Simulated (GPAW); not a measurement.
# Work function of 1T-GeSe2 monolayer at several levels, part 2 of 2

How far do functional and basis move the work function of 1T-GeSe2 monolayer?

GPAW 26.7.0; GPAW, PAW setups; layer in a repeated cell with vacuum, relaxation of atoms and in-plane cell (the session's first sound run).

So far, upper work function (eV): step 3 (plane waves, PBE) 5.61; step 4 (LDA) 5.88; step 5 (GPAW, PAW setups) 5.97.

### 6. Self-consistent run: xc = "RPBE"

Level of this step: GPAW, PAW setups; slab in vacuum (GPAW).

The same geometry under RPBE, to see how far the functional moves the levels against the vacuum.

Contents of run.py:

```python
import json
import numpy as np
from ase import Atoms
from gpaw import GPAW, PW

slab = Atoms(
    ['Se', 'Ge', 'Se'],
    positions=[
        [1.81220, 1.04628, 9.00000],
        [-0.00000, 0.00000, 10.51730],
        [0.00000, 2.09255, 12.03460]],
    cell=[[3.62441, -0.0, 0.0], [-1.8122, 3.13883, 0.0], [0.0, 0.0, 21.0346]],
    pbc=[True, True, False])

slab.calc = GPAW(mode=PW(400), xc='RPBE', kpts={'size': (12, 12, 1), 'gamma': True},
                 occupations={'name': 'fermi-dirac', 'width': 0.05}, nbands='200%',
                 convergence={'density': 1e-05}, maxiter=200,
                 poissonsolver={'dipolelayer': 'xy'},
                 symmetry={'tolerance': 1e-3}, txt='slab.txt')
result = {}
energy = slab.get_potential_energy()
fermi = slab.calc.get_fermi_level()
v = slab.calc.get_electrostatic_potential().mean((0, 1)) - fermi
n = slab.calc.get_pseudo_density().mean((0, 1))
L = slab.cell[2, 2]
z = np.arange(len(v)) * L / len(v)
low, high = slab.positions[:, 2].min(), slab.positions[:, 2].max()
below, above = np.interp([low - 6.8, high + 6.8], z, v)
slopes = [np.interp(x, z, np.gradient(v, z)) for x in (low - 6.8, high + 6.8)]
eps = np.array([[slab.calc.get_eigenvalues(k, s) for k in range(len(slab.calc.get_ibz_k_points()))]
                for s in range(slab.calc.get_number_of_spins())]) - fermi
top, bottom = eps[eps < 0].max(), eps[eps > 0].min()
dipole = slab.get_dipole_moment()[2]
print(f'energy {energy:.4f} eV, Fermi level {fermi:.4f} eV, dipole {dipole:.5f} e A')
print(f'potential 6.8 A off the faces, from the Fermi level: lower {below:.4f} eV, upper {above:.4f} eV')
print(f'slope of the potential there: lower {slopes[0]:.5f}, upper {slopes[1]:.5f} eV/A')
print(f'nearest levels on the mesh: {top:.4f} and {bottom:.4f} eV')
print('magnetic moment', round(slab.get_magnetic_moment(), 3))
result.update(energy=energy, fermi=fermi, dipole=dipole, below=below, above=above, slopes=slopes, edges=[top, bottom],
              z=z.tolist(), v=v.tolist(), n=n.tolist(), positions=slab.positions.tolist(),
              forces=slab.get_forces(apply_constraint=False).tolist(), moments=slab.get_magnetic_moments().tolist())
json.dump(result, open('result.json', 'w'))
```

Command:

```sh
$ OMP_NUM_THREADS=1 OPENBLAS_NUM_THREADS=1 python run.py
```

Log:

```text
energy -10.9428 eV, Fermi level -2.2943 eV, dipole 0.00080 e A
potential 6.8 A off the faces, from the Fermi level: lower 5.4983 eV, upper 5.4983 eV
slope of the potential there: lower -0.00011, upper 0.00011 eV/A
nearest levels on the mesh: -0.0312 and 0.1121 eV
magnetic moment 0.0
```

Elapsed: 18 s, on 1 thread of AMD EPYC 7B13 (Zen 3), shared host; peak memory 0.2 GiB.

This step gave:

```
dipole along the normal                    : 8.04e-4 e·Å
levels nearest the Fermi level on the mesh : -0.03124, 0.1121 eV from the Fermi level
upper work function                        : 5.498 eV
lower work function                        : 5.498 eV
```

Electrostatic potential energy of an electron (without an applied field's), less the Fermi level, planar mean against z:

```
z (Å)  electrostatic potential energy of an electron (without an applied field's), less the Fermi level, planar mean (eV)
    0                                                                                                                5.50
    2                                                                                                                5.50
    4                                                                                                                5.50
    6                                                                                                                5.49
    8                                                                                                                3.11
   10                                                                                                               -5.77
   12                                                                                                               -16.1
   14                                                                                                                5.36
   16                                                                                                                5.50
   18                                                                                                                5.50
   20                                                                                                                5.50
```

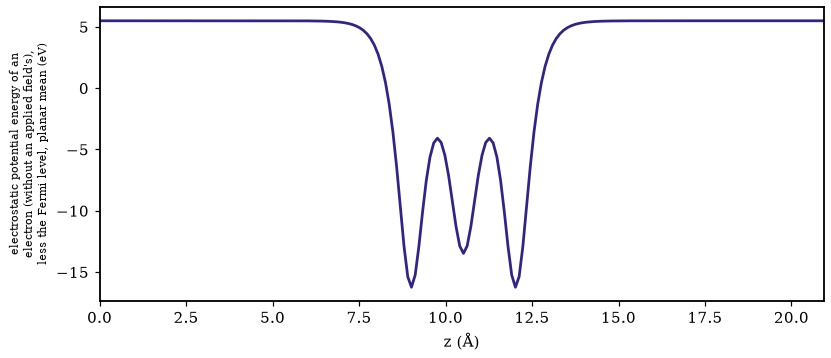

Electrostatic potential energy of an electron (without an applied field's), less the Fermi level, planar mean against z.

The upper face's work function is 5.498 eV, against 5.608 eV in the first plane-wave PBE run at this geometry.

### 7. OptPBE vdW: xc = "optPBE-vdW"

The same geometry under optPBE-vdW, to see how far the functional moves the levels against the vacuum (the van der Waals functionals take revPBE setups).

run.py: that of step 6 with these lines changed.

```diff
@@ -14,3 +14,3 @@
 
-slab.calc = GPAW(mode=PW(400), xc='RPBE', kpts={'size': (12, 12, 1), 'gamma': True},
+slab.calc = GPAW(mode=PW(400), xc='optPBE-vdW', kpts={'size': (12, 12, 1), 'gamma': True},
                  occupations={'name': 'fermi-dirac', 'width': 0.05}, nbands='200%',
```

Log:

```text
energy -46.6830 eV, Fermi level -2.5606 eV, dipole 0.00081 e A
potential 6.8 A off the faces, from the Fermi level: lower 5.8135 eV, upper 5.8135 eV
slope of the potential there: lower -0.00011, upper 0.00011 eV/A
nearest levels on the mesh: -0.0513 and 0.0841 eV
magnetic moment 0.0
```

Wall time 27 s (1 thread); peak memory 0.37 GiB.

This step gave:

- dipole along the normal: 8.05e-4 e·Å
- levels nearest the Fermi level on the mesh: -0.05130, 0.08408 eV from the Fermi level
- upper work function: 5.814 eV
- lower work function: 5.814 eV

The upper face's work function is 5.814 eV, against 5.608 eV in the first plane-wave PBE run at this geometry.

### 8. Self-consistent run: xc = "revPBE"

The same geometry under revPBE, to see how far the functional moves the levels against the vacuum.

run.py: that of step 7 with these lines changed.

```diff
@@ -14,3 +14,3 @@
 
-slab.calc = GPAW(mode=PW(400), xc='optPBE-vdW', kpts={'size': (12, 12, 1), 'gamma': True},
+slab.calc = GPAW(mode=PW(400), xc='revPBE', kpts={'size': (12, 12, 1), 'gamma': True},
                  occupations={'name': 'fermi-dirac', 'width': 0.05}, nbands='200%',
```

Log:

```text
energy -11.0598 eV, Fermi level -2.3052 eV, dipole 0.00081 e A
potential 6.8 A off the faces, from the Fermi level: lower 5.5018 eV, upper 5.5018 eV
slope of the potential there: lower -0.00011, upper 0.00011 eV/A
nearest levels on the mesh: -0.0408 and 0.1020 eV
magnetic moment 0.0
```

Run time: 17 s. Hardware: 1 thread; peak memory 0.21 GiB.

This step gave:

```yaml
levels_nearest_the_fermi_level_on_the_mesh: -0.04084, 0.1020 eV from the Fermi level
upper_work_function: 5.502 eV
lower_work_function: 5.502 eV
```

Electrostatic potential energy of an electron (without an applied field's), less the Fermi level, planar mean against z:

```
z (Å)  electrostatic potential energy of an electron (without an applied field's), less the Fermi level, planar mean (eV)
    0                                                                                                                5.50
    2                                                                                                                5.50
    4                                                                                                                5.50
    6                                                                                                                5.49
    8                                                                                                                3.14
   10                                                                                                               -5.74
   12                                                                                                               -16.0
   14                                                                                                                5.36
   16                                                                                                                5.50
   18                                                                                                                5.50
   20                                                                                                                5.50
```

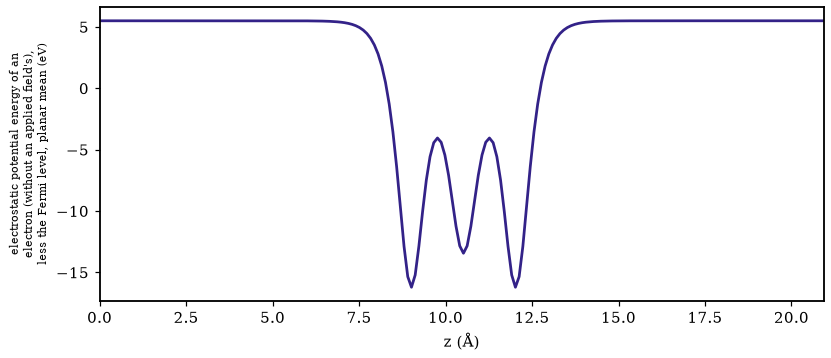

Electrostatic potential energy of an electron (without an applied field's), less the Fermi level, planar mean, plotted against z.

The upper face's work function is 5.502 eV, against 5.608 eV in the first plane-wave PBE run at this geometry.

### 9. Real-space grid: mode = "fd"

A real-space grid is a second complete basis, so it checks the plane-wave result.

run.py: that of step 8 with these lines changed.

```diff
@@ -3,3 +3,3 @@
 from ase import Atoms
-from gpaw import GPAW, PW
+from gpaw import GPAW
 
@@ -14,3 +14,3 @@
 
-slab.calc = GPAW(mode=PW(400), xc='revPBE', kpts={'size': (12, 12, 1), 'gamma': True},
+slab.calc = GPAW(mode='fd', h=0.18, xc='PBE', kpts={'size': (12, 12, 1), 'gamma': True},
                  occupations={'name': 'fermi-dirac', 'width': 0.05}, nbands='200%',
```

Log:

```text
energy -11.8042 eV, Fermi level -5.6077 eV, dipole -0.00000 e A
potential 6.8 A off the faces, from the Fermi level: lower 5.6077 eV, upper 5.6077 eV
slope of the potential there: lower -0.00000, upper 0.00000 eV/A
nearest levels on the mesh: -0.0446 and 0.0727 eV
magnetic moment 0.0
```

Run time: 48 s. Hardware: 1 thread; peak memory 0.37 GiB.

Numbers from this step:

| Property | Result |
| --- | --- |
| dipole along the normal | -1.02e-7 e·Å |
| levels nearest the Fermi level on the mesh | -0.04456, 0.07266 eV from the Fermi level |
| upper work function | 5.608 eV |
| lower work function | 5.608 eV |

The electrostatic potential energy of an electron (without an applied field's), less the Fermi level, planar mean by z:

```
z (Å)  electrostatic potential energy of an electron (without an applied field's), less the Fermi level, planar mean (eV)
    0                                                                                                                5.61
    1                                                                                                                5.61
    2                                                                                                                5.61
    3                                                                                                                5.61
    4                                                                                                                5.61
    5                                                                                                                5.61
    6                                                                                                                5.60
    7                                                                                                                5.48
    8                                                                                                                3.23
    9                                                                                                               -16.0
   10                                                                                                               -5.65
   11                                                                                                               -6.15
   12                                                                                                               -15.9
   13                                                                                                                2.98
   14                                                                                                                5.47
   15                                                                                                                5.60
   16                                                                                                                5.61
   17                                                                                                                5.61
   18                                                                                                                5.61
   19                                                                                                                5.61
   20                                                                                                                5.61
```

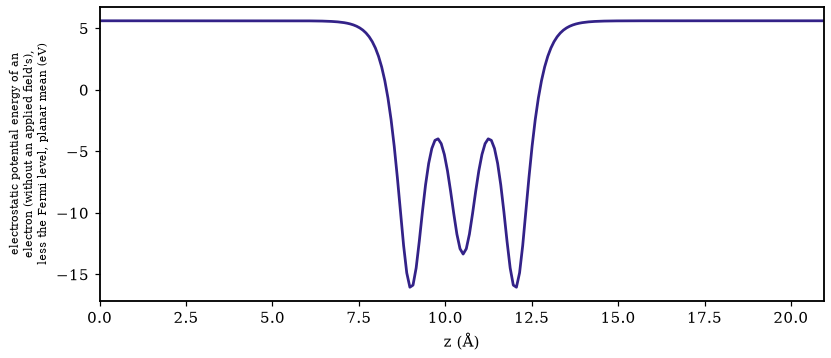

Electrostatic potential energy of an electron (without an applied field's), less the Fermi level, planar mean against z.

The upper face's work function is 5.608 eV, against 5.608 eV in the first plane-wave PBE run at this geometry.

### 10. Atomic orbitals: mode = "lcao"

Atom-centred orbitals end a few angstrom from the surface, which tests how much the density's tail matters.

run.py: that of step 9 with these lines changed.

```diff
@@ -14,4 +14,4 @@
 
-slab.calc = GPAW(mode='fd', h=0.18, xc='PBE', kpts={'size': (12, 12, 1), 'gamma': True},
-                 occupations={'name': 'fermi-dirac', 'width': 0.05}, nbands='200%',
+slab.calc = GPAW(mode='lcao', basis='dzp', h=0.18, xc='PBE', kpts={'size': (12, 12, 1), 'gamma': True},
+                 occupations={'name': 'fermi-dirac', 'width': 0.05}, nbands='120%',
                  convergence={'density': 1e-05}, maxiter=200,
```

Log:

```text
energy -11.2068 eV, Fermi level -5.3769 eV, dipole -0.00000 e A
potential 6.8 A off the faces, from the Fermi level: lower 5.3769 eV, upper 5.3769 eV
slope of the potential there: lower -0.00000, upper 0.00000 eV/A
nearest levels on the mesh: -0.0237 and 0.1119 eV
magnetic moment 0.0
```

It took 29 s on 1 thread; peak memory 0.22 GiB.

Numbers from this step:

```
dipole along the normal                    : -5.58e-8 e·Å
levels nearest the Fermi level on the mesh : -0.02366, 0.1119 eV from the Fermi level
upper work function                        : 5.377 eV
lower work function                        : 5.377 eV
```

The upper face's work function is 5.377 eV, against 5.608 eV in the first plane-wave PBE run at this geometry.

### 11. All levels side by side

Times are for 1 thread of AMD EPYC 7B13 (Zen 3), shared host. Results by setting:

```
no.         run  upper work function (eV)  time  memory (GiB)
  1          pw                     5.608  18 s          0.21
  2         LDA                     5.885  20 s           0.2
  3     vdW DF2                     5.971  28 s          0.37
  4        RPBE                     5.498  18 s           0.2
  5  optPBE vdW                     5.814  27 s          0.37
  6      revPBE                     5.502  17 s          0.21
  7          fd                     5.608  48 s          0.37
  8        lcao                     5.377  29 s          0.22
```

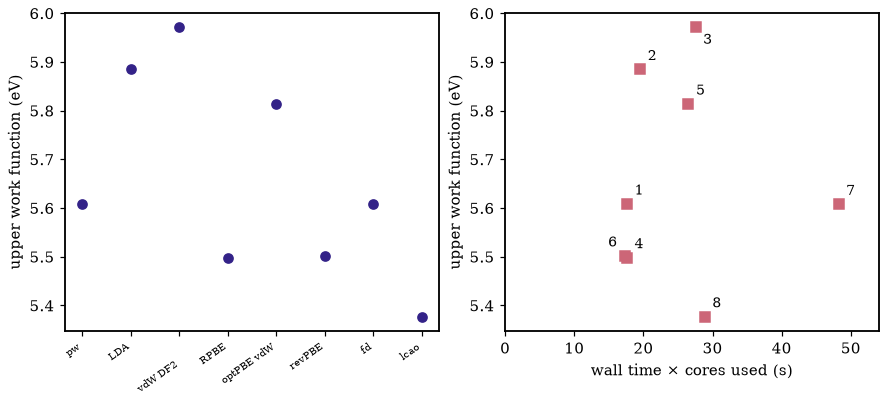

The series as plots; the last panel sets the first result against cost, with the runs numbered as in the table.

### 12. Side by side

Results and costs are gathered.

This step: comparison of work functions, dipole and cost (GPAW 26.7.0).

Ladder, by row:

```
      step  code  work function, upper (eV)  work function, lower (eV)  dipole (e Å)  wall time (s)  peak memory (GiB)  threads
        pw  GPAW                      5.608                      5.608       8.08e-4          17.62               0.21        1
       LDA  GPAW                      5.885                      5.885       8.18e-4          19.52                0.2        1
   vdW-DF2  GPAW                      5.971                      5.971       8.05e-4          27.54               0.37        1
      RPBE  GPAW                      5.498                      5.498       8.04e-4           17.6                0.2        1
optPBE-vdW  GPAW                      5.814                      5.814       8.05e-4          26.51               0.37        1
    revPBE  GPAW                      5.502                      5.502       8.05e-4           17.3               0.21        1
        fd  GPAW                      5.608                      5.608      -1.02e-7          48.22               0.37        1
      lcao  GPAW                      5.377                      5.377      -5.58e-8          28.86               0.22        1
```

### 13. What came out

```yaml
work_function_both_faces: 5.61 eV
dipole_along_the_normal: 8.1e-4 e Å, near the numerical noise
```

What this shows: With plane waves and PBE the work function is 5.61 eV on the upper face and 5.61 eV on the lower. Over the sound runs of the table the upper face's work function spans 5.377 (lcao) to 5.971 eV (vdW-DF2). Atomic orbitals miss the plane-wave value by -0.23 eV, since they describe the tail of the density in the vacuum poorly. The starting lattice was a guess from atomic radii; the relaxation moved it by 10 %. The small printed dipole stands for a step of -13 meV from the lower to the upper face, and the probes find 3.9e-10 meV; values this small are near the numerical noise of both. The layer's cell and atoms come from the relaxation; spin-orbit coupling and temperature are left out.

[Logs are printed without paths, hosts, clocks, repeated set-up lines and the standing remarks that a program may print on its own settings, such as how far it seeks lower states.]

[Hosts, paths, dates, database ids (printed as entryN), source tags and the programs' standing remarks are cut or masked in the printed files.]
